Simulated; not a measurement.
**Ligand exchange: SiH(CH3)(SiH3)F + InH2(OH) → SiH(CH3)(OH)(SiH3) + InH2F**

Gas-phase species: SiH(CH3)(SiH3)F, singlet; InH2(OH), singlet; SiH(CH3)(OH)(SiH3), singlet; InH2F `[F][InH2]`, singlet. The partners trade F for OH: Si–F and In–OH bonds give way to Si–OH and In–F.

Shapes, held fixed at every level: PBE0-D4/def2-TZVP. Flexible molecules stand in one conformer, not always the lowest. Programs: an electronic-structure code. The zero-point and thermal change to 298 K, harmonic and unscaled (PBE0-D4/def2-TZVP), is -0.2 kJ/mol.

| level | kind | ΔH(298 K) (kJ/mol) | less CCSD(T)/def2-TZVPP |
| --- | --- | --- | --- |
| HF/def2-SVP | Hartree–Fock | -4.7 | -14.9 |
| SPW92/def2-TZVPP | LDA | +9.0 | -1.2 |
| B3LYP-D4/def2-TZVPP | global hybrid | +4.9 | -5.3 |
| PBE0-D4/def2-TZVPP | global hybrid | +4.7 | -5.5 |
| MP2/def2-SVP | perturbation theory | +2.6 | -7.6 |
| MP2/def2-TZVPP | perturbation theory | +11.2 | +1.0 |
| CCSD/def2-TZVPP | coupled cluster or CI | +9.4 | -0.8 |
| CCSD(T)/def2-TZVPP | coupled cluster or CI | +10.2 | 0.0 |

The highest level, CCSD(T)/def2-TZVPP, gives ΔH(298 K) = +10.2 kJ/mol; the levels span -4.7 to +11.2. They disagree on the sign: 7 of 8 are positive. The column of differences is taken from that level and isn't an error. No measured value is set beside it here. For atoms past krypton def2 sets carry core potentials with scalar relativity. Outer-core shells of In are correlated, in sets that cover them unevenly.

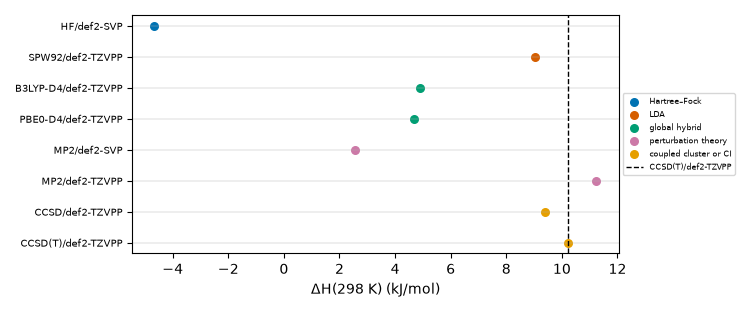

The values of the table, level by level.

Time and hardware: 24 timed runs behind this (inputs of 4 to 12 atoms) needed 0.45 s to 2.4 min of wall time each (median 2.7 s), on 2 to 4 threads of AMD EPYC 7R13 or Intel Xeon Platinum 8488C (where recorded). For example: PBE0-D4/def2-TZVPP single point (4 runs), 0.9 to 3.1 s each; PBE0-D4/def2-TZVP vibrational analysis (4 runs), 18 s to 2.4 min each. The times give a sense of scale, and aren't a controlled comparison. Some hosts were shared, so the times are rough. The program was a development build.
